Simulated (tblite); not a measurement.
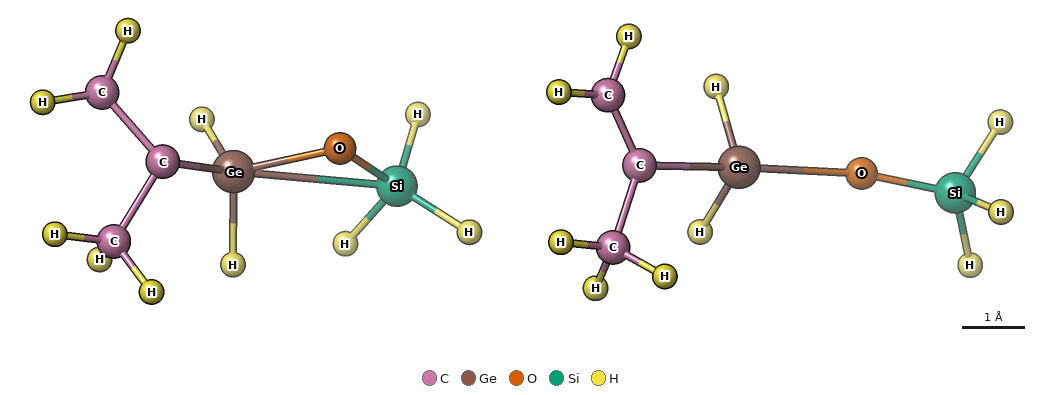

Two geometries of C₃H₁₀GeOSi (charge −1, multiplicity 2), drawn at one scale. One is the start of a relaxation, the other its converged end. The picture is a ball-and-stick view, seen at a tilt.

Theory: tblite, GFN2-xTB geometry optimisation, gas phase. 

Q: Which one is relaxed?

A: The right one is the relaxed one. Over 146 geometry steps the energy falls by 2.551 eV. The largest move after the best rigid fit is that of an H atom, 1.78 Å. Largest moves by element: H 1.78 Å, O 1.52 Å, C 0.74 Å, Si 0.71 Å, Ge 0.24 Å. Some distances before and after: Ge–Si 2.805 → 3.731 Å, Ge–O 1.807 → 2.244 Å, C–C 1.508 → 1.322 Å, O–Si 1.727 → 1.558 Å. Among the angles between lasting bonds that change: C–Ge–O 110.8° → 168.0°, Ge–O–Si 105.0° → 157.5°, O–Ge–H 112.1° → 90.3°. Among other motions, groups turn about O–Si by about 125°. The run took 1.1 s on 1 thread of Arm Neoverse V1, with other jobs on the host.
